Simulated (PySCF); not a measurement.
**As2 (SMILES [As]#[As]): wB97M-V/def2-TZVPPD**

Aim: the vertical electron affinity of As2 at wB97M-V/def2-TZVPPD, from 2 runs. Input form: a Python script.

The results are computed with PySCF 2.14.0.

5 further runs of the same task are left out: 5 set aside as unsound or not needed. Runs told in other sessions of the task aren't counted.

## 1. Starting point

The species is As2 (2 atoms), meant as a singlet with charge 0. As SMILES, `[As]#[As]`. Geometry: a GFN2-xTB relaxation, a rough one for these elements and not checked as a minimum.

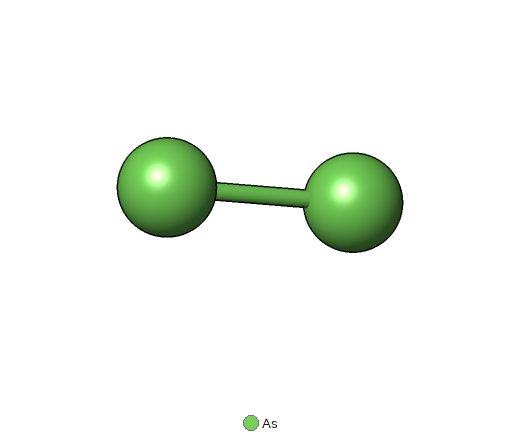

Viewed from a chosen angle; arsenic green.

## 2. The energy at wB97M-V/def2-TZVPPD

Contents of calc.py:

```python
from pyscf import gto, dft

mol = gto.M(
    atom=[
    ('As', (0.000000, 0.000000, 0.000000)),
    ('As', (0.000000, 0.000000, 2.093970)),
],
    verbose=3,
    max_memory=1860,
    charge=0,
    spin=0,
    basis='def2-tzvppd',
)

mf = dft.RKS(mol, xc='wb97m-v')
mf.conv_tol = 1e-10
mf.nlcgrids.level = 1
mf.grids.level = 5
mf.kernel()
if not mf.converged:
    mf = mf.newton().run(mf.mo_coeff, mf.mo_occ)

etot = mf.e_tot
print('E = %.10f Eh' % etot)
```

Command:

```sh
$ OMP_NUM_THREADS=1 python calc.py
```

Standard output:

```text
converged SCF energy = -4471.51222339823
E = -4471.5122233982 Eh
```

It took 38 s on 1 thread of Arm Neoverse V2, shared host; peak memory 0.58 GiB.

## 3. The doublet anion

Contents of calc.py:

```python
from pyscf import gto, dft

molecule = gto.M(
    atom='As 0.000000 0.000000 0.000000; As 0.000000 0.000000 2.093970',
    charge=-1,
    basis='def2-tzvppd',
    spin=1,
    max_memory=1860,
    verbose=3,
)

mf = dft.UKS(molecule, xc='wb97m-v')
mf.conv_tol = 1e-10
mf.nlcgrids.level = 1
mf.grids.level = 5
mf.kernel()
if not mf.converged:
    mf = mf.newton().run(mf.mo_coeff, mf.mo_occ)

e_final = mf.e_tot
print(f'total energy: {e_final:.8f} hartree')
```

Command:

```sh
$ OMP_NUM_THREADS=1 python calc.py
```

Standard output:

```text
WARN: HOMO -0.109660922119632 >= LUMO -0.10966092211963

converged SCF energy = -4471.53445009146  <S^2> = 0.75471721  2S+1 = 2.0047117
total energy: -4471.53445009 hartree
```

Wall time 59 s (1 thread of Arm Neoverse V2, shared host); peak memory 0.59 GiB.

## 4. Outcome

Level: wB97M-V/def2-TZVPPD.

```
                                         quantity           value
                        singlet As2: total energy  -4471.51222 Eh
                       singlet As2: dipole moment          0.00 D
                         singlet As2: HOMO energy        -9.37 eV
                         singlet As2: LUMO energy        -0.77 eV
                       singlet As2: HOMO–LUMO gap         8.60 eV
                      doublet anion: total energy  -4471.53445 Eh
doublet anion: HOMO energy (highest over α and β)        -0.45 eV
 doublet anion: LUMO energy (lowest over α and β)         4.77 eV
                              doublet anion: ⟨S²⟩           0.755
vertical electron affinity (to the doublet anion)        0.605 eV
```

In words: At fixed nuclei the extra electron is bound by 0.60 eV (13.9 kcal/mol).
